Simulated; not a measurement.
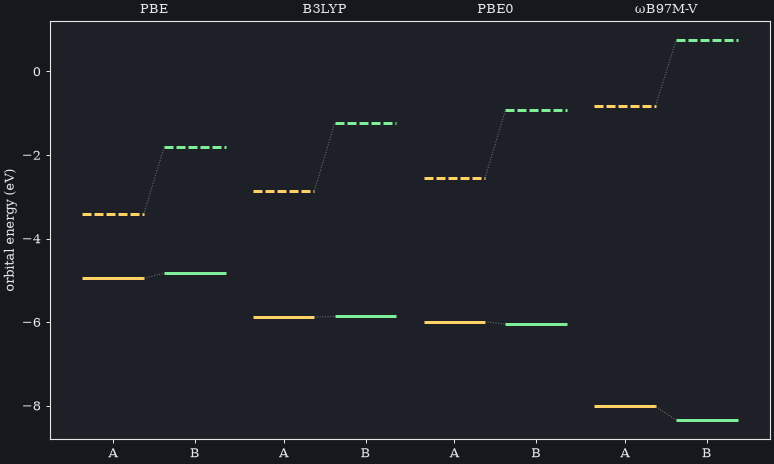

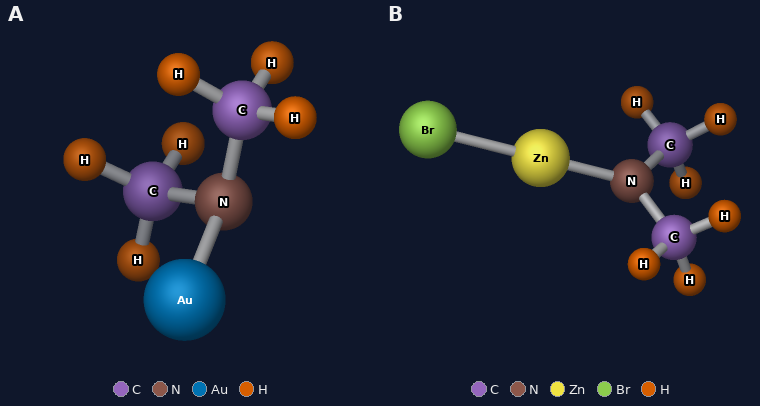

One change: A, C₂H₆AuN (SMILES C[N](C)[Au]), becomes B, C₂H₆BrNZn (SMILES C[N](C)[Zn][Br]). Au on N is replaced by ZnBr (bound through Zn). HOMO (solid) and LUMO (dashed) computed in def2-TZVPP at PBE0-D4/def2-TZVP geometries, both minima by their frequencies, gas phase. Empty levels above zero depend strongly on the basis.

Q: What does the change do to HOMO and LUMO?

A: PBE: the HOMO rises by 0.13 eV, the LUMO rises by 1.61 eV, and the separation goes from 1.54 to 3.02 eV. B3LYP: the HOMO hardly moves, the LUMO rises by 1.64 eV, and the separation goes from 3.02 to 4.64 eV. PBE0: the HOMO falls by 0.06 eV, the LUMO rises by 1.63 eV, and the separation goes from 3.44 to 5.13 eV. ωB97M-V: the HOMO falls by 0.32 eV, the LUMO rises by 1.57 eV, and the separation goes from 7.20 to 9.09 eV.

Q: Do the functionals agree on the effect?

A: Not on every direction; the HOMO shift lies between −0.32 and 0.13 eV and the LUMO shift between 1.57 and 1.64 eV, while the separations themselves differ by up to 6.1 eV between functionals.

Caveats: core potentials past krypton; spin-orbit coupling is left out, and with Au it can shift these values; one conformer of each flexible molecule.
